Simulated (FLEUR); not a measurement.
# Collinear magnetic orders of 1 ML V on Ta(001), 1 substrate layers with FLEUR, part 3 of 4

A self-consistent run ends on one state, which hangs on the start. Several orders of 1 ML V on Ta(001), 1 substrate layers are started in FLEUR and their energies compared.

FLEUR MaX-R8.1; PBE; all-electron FLAPW film, Dirac cores, scalar-relativistic bands.

So far, largest spin moment in the muffin-tin sphere (μB): step 2 (start 1: ferro +) 1.97; step 3 (order 2, typed as antiferro q=(0,1/2,0) +-) 1.58; step 4 (run 3 (antiferro q=(1/2,1/2,0) +-)) 1.59.

## 5. Start 4: no spin polarisation

A spinless run gives the zero against which the gain from the moments is read.

The k list default-1 (kpts.xml, not shown) is a Γ-centred 8×8×1 mesh.

inp.xml

```
<?xml version="1.0" encoding="UTF-8" standalone="no"?>
<fleurInput fleurInputVersion="0.39">
   <comment>
      TaV
   </comment>
   <calculationSetup>
      <cutoffs Kmax="3.6" Gmax="10.8" GmaxXC="10.8" numbands="0"/>
      <scfLoop itmax="120" minDistance="0.00002" maxIterBroyd="15" imix="Anderson" alpha="0.03" precondParam="0.0" spinf="2.0" sdNocoIR="T"/>
      <coreElectrons ctail="T" frcor="F" kcrel="0" coretail_lmax="0"/>
      <xcFunctional name="pbe" relativisticCorrections="F"/>
      <magnetism jspins="1"/>
      <soc l_soc="F" theta="0.0" phi="0.0" spav="F"/>
      <expertModes spex="0" secvar="F"/>
      <geometryOptimization l_f="F" forcealpha="1.0" forcemix="BFGS" epsdisp="0.00001" epsforce="0.00001"/>
      <ldaU l_linMix="F" mixParam="0.05" spinf="1.0"/>
   </calculationSetup>
   <cell>
      <bzIntegration valenceElectrons="40.0" mode="hist" fermiSmearingEnergy="0.00110248">
         <kPointListSelection listName="default-1"/>
         <xi:include xmlns:xi="http://www.w3.org/2001/XInclude" href="kpts.xml"> </xi:include>
      </bzIntegration>
      <xi:include xmlns:xi="http://www.w3.org/2001/XInclude" href="sym.xml"> </xi:include>
      <filmLattice scale="1.0" dVac="8.6" dTilda="11.1">
         <bravaisMatrixFilm>
            <row-1>    6.2409339100589758     0.0000000000000000</row-1>
            <row-2>    0.0000000000000000     6.2409339100589758</row-2>
         </bravaisMatrixFilm>
         <vacuumEnergyParameters vacuum="1" spinUp="-.25" spinDown="-.25"/>
         <vacuumEnergyParameters vacuum="2" spinUp="-.25" spinDown="-.25"/>
      </filmLattice>
   </cell>
   <atomSpecies>
      <species name="Tantalum (Ta)" element="Ta" atomicNumber="73">
         <mtSphere radius="2.49" gridPoints="823" logIncrement="0.016"/>
         <atomicCutoffs lmax="10" lnonsphr="8"/>
         <electronConfig flipSpins="F">
            <coreConfig>(1s1/2) (2s1/2) (2p1/2) (2p3/2) (3s1/2) (3p1/2) (3p3/2) (4s1/2) (3d3/2) (3d5/2) (4p1/2) (4p3/2) (4d3/2) (4d5/2)</coreConfig>
            <valenceConfig>(5s1/2) (5p1/2) (5p3/2) (6s1/2) (4f5/2) (4f7/2) (5d3/2) (5d5/2)</valenceConfig>
            <stateOccupation state="(5d3/2)" spinUp="0.600000" spinDown="0.600000"/>
            <stateOccupation state="(5d5/2)" spinUp="0.900000" spinDown="0.900000"/>
         </electronConfig>
         <energyParameters s="6" p="6" d="5" f="5"/>
         <lo type="SCLO" l="0" n="5" eDeriv="0"/>
         <lo type="SCLO" l="1" n="5" eDeriv="0"/>
         <lo type="SCLO" l="3" n="4" eDeriv="0"/>
      </species>
      <species name="Vanadium (V)" element="V" atomicNumber="23">
         <mtSphere radius="2.49" gridPoints="823" logIncrement="0.015"/>
         <atomicCutoffs lmax="10" lnonsphr="8"/>
         <electronConfig flipSpins="F">
            <coreConfig>(1s1/2) (2s1/2) (2p1/2) (2p3/2)</coreConfig>
            <valenceConfig>(3s1/2) (3p1/2) (3p3/2) (4s1/2) (3d3/2) (3d5/2)</valenceConfig>
            <stateOccupation state="(3d3/2)" spinUp="0.600000" spinDown="0.600000"/>
            <stateOccupation state="(3d5/2)" spinUp="0.900000" spinDown="0.900000"/>
         </electronConfig>
         <energyParameters s="4" p="4" d="3" f="4"/>
         <lo type="SCLO" l="0" n="3" eDeriv="0"/>
         <lo type="SCLO" l="1" n="3" eDeriv="0"/>
      </species>
   </atomSpecies>
   <atomGroups>
      <atomGroup species="Tantalum (Ta)">
         <filmPos label="                   1">.0000000000 .0000000000 -1.4077308190</filmPos>
         <force calculate="T" relaxXYZ="TTT"/>
      </atomGroup>
      <atomGroup species="Vanadium (V)">
         <filmPos label="                   2">1.000/2.000 1.000/2.000 1.4077308190</filmPos>
         <force calculate="T" relaxXYZ="TTT"/>
      </atomGroup>
   </atomGroups>
   <output dos="F" band="F" slice="F">
      <bandDOS minEnergy="-.5*Htr" maxEnergy="0.5*Htr" sigma="0.015" storeEVData="T"/>
      <plotting iplot="0" polar="F">
         <plot TwoD="T" vec1="  1.0  0.0  0.0" vec2="  0.0  1.0  0.0" vec3="  0.0  0.0  1.0" zero="  0.0  0.0 -0.5" file="plot"/>
      </plotting>
      <moessbauerParams electricFieldGradient="F" isomerShift="F" coreHyperfine="F" valenceHyperfine="F"/>
   </output>
</fleurInput>
```

crystal.txt

```
TaV
&input film=T cartesian=F /
3.30256000000  0.00000000000  0.00000000000
0.00000000000  3.30256000000  0.00000000000
0.00000000000  0.00000000000  1.00000000000
1.8897261246
1.0 1.0 1.0

2
73 0.00000000000  0.00000000000  -1.40773081900
23 0.50000000000  0.50000000000  1.40773081900

&kpt div1=8 div2=8 div3=1 gamma=T /
```

Started as:

```sh
$ OMP_NUM_THREADS=1 inpgen -f crystal.txt > inpgen.log  # inp.xml is then edited as shown
$ OMP_NUM_THREADS=1 mpirun -n 4 fleur_MPI > fleur.log
```

Output:

```text
[banner, memory and clock lines left out]
Welcome to FLEUR        (www.flapw.de)
      MaX-Release 8.1          (www.max-centre.eu)

 ========== k-point set info ==========
 Selected k-point list: default-1
 k-point list type: mesh
 0 x 0 x 0
 Number of k points: 16

 [... set-up left out ...]
 Iteration:     1   Distance:      15.74039126 me/bohr^3
 Iteration:     2   Distance:      13.13133978 me/bohr^3
 Iteration:     3   Distance:      11.75358630 me/bohr^3
 Iteration:     4   Distance:       6.13118401 me/bohr^3
 Iteration:     5   Distance:       5.11678662 me/bohr^3
[...]
<FermiEnergy value="-0.1340793689" units="Htr"/>
         [... left out ...]
         <totalEnergy value="   -16575.2906617599" units="Htr">
            <sumOfEigenvalues value="   -10161.9079751971">
               <coreElectrons value="-10119.9476814194"/>
               <valenceElectrons value="-41.9602937777"/>
            </sumOfEigenvalues>
         [... left out ...]
            <freeEnergy value="-16575.2911827784"/>
            <extrapolationTo0K value="-16575.2909222691"/>
         </totalEnergy>
         <densityConvergence units="me/bohr^3">
            <chargeDensity spin="1" distance="0.0000148238"/>
         </densityConvergence>
      </iteration>
```

Run time: 20 s. Hardware: 4 MPI ranks of Intel Xeon 6975P-C (Granite Rapids), shared host; peak memory 0.31 GiB.

This step gave:

| Quantity | Value |
| --- | --- |
| free energy | -451036.6505 eV |
| program's band gap on this mesh (in a metal only a level spacing) | 0.02957 eV |
| final state | non-magnetic (no spin polarisation) |

It lies 175 meV a seeded atom over the first start.

## 6. A faulty input

An input with a fault is tried, to see how the program answers.

inp.xml

```
<?xml version="1.0" encoding="UTF-8" standalone="no"?>
<fleurInput fleurInputVersion="0.39">
   <comment>
      TaV
   </comment>
   <calculationSetup>
      <cutoffs Kmax="3.6" Gmax="10.8" GmaxXC="10.8" numbands="0"/>
      <scfLoop itmax="6" minDistance="0.00002" maxIterBroyd="15" imix="Anderson" alpha="0.03" precondParam="0.0" spinf="2.0" sdNocoIR="T"/>
      <coreElectrons ctail="T" frcor="F" kcrel="0" coretail_lmax="0"/>
      <xcFunctional name="pbe" relativisticCorrections="F"/>
      <magnetism jspins="2"/>
      <soc l_soc="F" theta="0.0" phi="0.0" spav="F"/>
      <expertModes spex="0" secvar="F"/>
      <geometryOptimization l_f="F" forcealpha="1.0" forcemix="BFGS" epsdisp="0.00001" epsforce="0.00001"/>
      <ldaU l_linMix="F" mixParam="0.05" spinf="1.0"/>
   </calculationSetup>
   <cell>
      <bzIntegration valenceElectrons="40.0" mode="hist" fermiSmearingEnergy="0.00110248">
         <kPointListSelection listName="default-1"/>
         <xi:include xmlns:xi="http://www.w3.org/2001/XInclude" href="kpts.xml"> </xi:include>
      </bzIntegration>
      <xi:include xmlns:xi="http://www.w3.org/2001/XInclude" href="sym.xml"> </xi:include>
      <filmLattice scale="1.0" dVac="8.6" dTilda="11.1">
         <bravaisMatrixFilm>
            <row-1>    6.2409339100589758     0.0000000000000000</row-1>
            <row-2>    0.0000000000000000     6.2409339100589758</row-2>
         </bravaisMatrixFilm>
         <vacuumEnergyParameters vacuum="1" spinUp="-.25" spinDown="-.25"/>
         <vacuumEnergyParameters vacuum="2" spinUp="-.25" spinDown="-.25"/>
      </filmLattice>
   </cell>
   <atomSpecies>
      <species name="Tantalum (Ta)" element="Ta" atomicNumber="73">
         <mtSphere radius="2.49" gridPoints="823" logIncrement="0.016"/>
         <atomicCutoffs lmax="10" lnonsphr="8"/>
         <electronConfig flipSpins="F">
            <coreConfig>(1s1/2) (2s1/2) (2p1/2) (2p3/2) (3s1/2) (3p1/2) (3p3/2) (4s1/2) (3d3/2) (3d5/2) (4p1/2) (4p3/2) (4d3/2) (4d5/2)</coreConfig>
            <valenceConfig>(5s1/2) (5p1/2) (5p3/2) (6s1/2) (4f5/2) (4f7/2) (5d3/2) (5d5/2)</valenceConfig>
            <stateOccupation state="(5d3/2)" spinUp="0.600000" spinDown="0.600000"/>
            <stateOccupation state="(5d5/2)" spinUp="0.900000" spinDown="0.900000"/>
         </electronConfig>
         <energyParameters s="6" p="6" d="5" f="5"/>
         <lo type="SCLO" l="0" n="5" eDeriv="0"/>
         <lo type="SCLO" l="1" n="5" eDeriv="0"/>
         <lo type="SCLO" l="3" n="4" eDeriv="0"/>
      </species>
      <species name="Vanadium (1.501" element="V" atomicNumber="23">
         <mtSphere radius="2.49" gridPoints="823" logIncrement="0.015"/>
         <atomicCutoffs lmax="10" lnonsphr="8"/>
         <electronConfig flipSpins="F">
            <coreConfig>(1s1/2) (2s1/2) (2p1/2) (2p3/2)</coreConfig>
            <valenceConfig>(3s1/2) (3p1/2) (3p3/2) (4s1/2) (3d3/2) (3d5/2)</valenceConfig>
            <stateOccupation state="(3d3/2)" spinUp="0.6" spinDown="0.6"/>
            <stateOccupation state="(3d5/2)" spinUp="1.6505" spinDown="0.1495"/>
         </electronConfig>
         <energyParameters s="4" p="4" d="3" f="4"/>
         <lo type="SCLO" l="0" n="3" eDeriv="0"/>
         <lo type="SCLO" l="1" n="3" eDeriv="0"/>
      </species>
   </atomSpecies>
   <atomGroups>
      <atomGroup species="Tantalum (Ta)">
         <filmPos label="                   1">.0000000000 .0000000000 -1.4077308190</filmPos>
         <force calculate="T" relaxXYZ="TTT"/>
      </atomGroup>
      <atomGroup species="Vanadium (1.501">
         <filmPos label="                   2">1.000/2.000 1.000/2.000 1.4077308190</filmPos>
         <force calculate="T" relaxXYZ="TTT"/>
      </atomGroup>
   </atomGroups>
   <output dos="F" band="F" slice="F">
      <bandDOS minEnergy="-.5*Htr" maxEnergy="0.5*Htr" sigma="0.015" storeEVData="T"/>
      <plotting iplot="0" polar="F">
         <plot TwoD="T" vec1="  1.0  0.0  0.0" vec2="  0.0  1.0  0.0" vec3="  0.0  0.0  1.0" zero="  0.0  0.0 -0.5" file="plot"/>
      </plotting>
      <moessbauerParams electricFieldGradient="F" isomerShift="F" coreHyperfine="F" valenceHyperfine="F"/>
   </output>
</fleurInput>
```

crystal.txt

```
TaV
&input film=T cartesian=F /
3.30256000000  0.00000000000  0.00000000000
0.00000000000  3.30256000000  0.00000000000
0.00000000000  0.00000000000  1.00000000000
1.8897261246
1.0 1.0 1.0

2
73 0.00000000000  0.00000000000  -1.40773081900
23 0.50000000000  0.50000000000  1.40773081900 : 1.501

&kpt div1=8 div2=8 div3=1 gamma=T /
```

Output:

```text
[banner, memory and clock lines left out]
Welcome to FLEUR        (www.flapw.de)
      MaX-Release 8.1          (www.max-centre.eu)

 ========== k-point set info ==========
 Selected k-point list: default-1
 k-point list type: mesh
 0 x 0 x 0
 Number of k points: 16

 [... set-up left out ...]
 Iteration:     1   Distance:      14.78193535 me/bohr^3
 Iteration:     2   Distance:      12.03868537 me/bohr^3
 Iteration:     3   Distance:      10.91350204 me/bohr^3
 Iteration:     4   Distance:       5.92733245 me/bohr^3
 Iteration:     5   Distance:       5.09281154 me/bohr^3
 Iteration:     6   Distance:       4.59552053 me/bohr^3

 ********************************************************************
 Run finished successfully
 Stop message:
   all done
 ********************************************************************

--- out.xml (last complete iteration) ---
<iteration numberForCurrentRun="    6" overallNumber="    6">
         [... left out ...]
         <bandgap value="0.0101602099" units="eV"/>
         <sumValenceSingleParticleEnergies value="-41.6402148346" units="Htr"/>
         <FermiEnergy value="-0.1342035221" units="Htr"/>
         [... left out ...]
         <magneticMomentsInMTSpheres units="muBohr">
            <globalMagMoment atomType="1" vec="0.00000   0.00000  -0.12157"/>
            <globalMagMoment atomType="2" vec="0.00000   0.00000   1.50096"/>
         </magneticMomentsInMTSpheres>
         [... left out ...]
         <totalEnergy value="   -16575.2939570471" units="Htr">
            <sumOfEigenvalues value="   -10160.8433617865">
               <coreElectrons value="-10119.2031469519"/>
               <valenceElectrons value="-41.6402148346"/>
            </sumOfEigenvalues>
         [... left out ...]
            <freeEnergy value="-16575.2944010808"/>
            <extrapolationTo0K value="-16575.2941790640"/>
         </totalEnergy>
         <densityConvergence units="me/bohr^3">
            <chargeDensity spin="1" distance="3.1714864132"/>
            <chargeDensity spin="2" distance="2.0821665992"/>
            <overallChargeDensity distance="4.5955205330"/>
            <spinDensity distance="2.7692379209"/>
         </densityConvergence>
      </iteration>
```

The job ended after 11 s (4 MPI ranks; peak memory 0.35 GiB).

The run stopped without converging, so none of its numbers is a property of the system.

The fault in the input: too few SCF iterations.

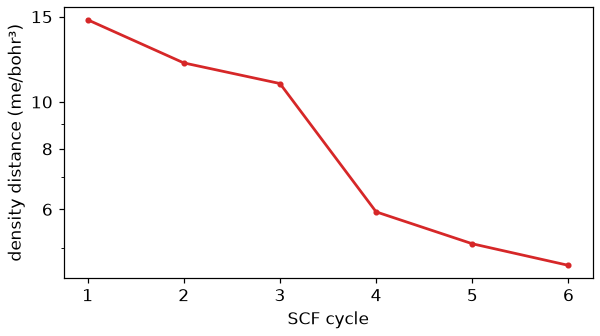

Distance of input and output densities by cycle.

After 6 cycles the density distance stands at 4.6 me/bohr³, still falling.

The limit on cycles came before convergence; raising itmax mends this.

## 7. The states side by side

Free energies are divided by the number of seeded atoms, so that cells of unlike size compare. Wavevectors q in the names are fractions of the primitive cell's reciprocal vectors.

Orders:

```csv
start,final state,typed order kept,energy over the lowest (meV a seeded atom),largest sphere moment (μB),net moment (μB a primitive cell),mesh matched,CPU time (s)
ferro +,"ferromagnetic, with opposed induced moments",yes,0,1.973,1.616,yes,194.1
"antiferro q=(0,1/2,0) +-",antiferromagnetic,yes,76.26,1.584,0,yes,599.4
"antiferro q=(1/2,1/2,0) +-",antiferromagnetic,yes,112.6,1.585,0,yes,1489
no spin polarisation,non-magnetic,-,174.6,0,0,yes,81.06
```

(Continued in part 4 of 4.)

[Logs and program files are shortened in this print: banners, set-up blocks, solver, clock and traceback lines can be left out without a mark of their own.]

[Logs are printed without paths, hosts, clocks, repeated set-up lines and the standing remarks that a program may print on its own settings, such as how far it seeks lower states.]

[Hosts, paths, dates, database ids (printed as entryN), source tags and the programs' standing remarks are cut or masked in the printed files.]

[Where a cell is said to come from a database of computed structures, the database is the Materials Project.]
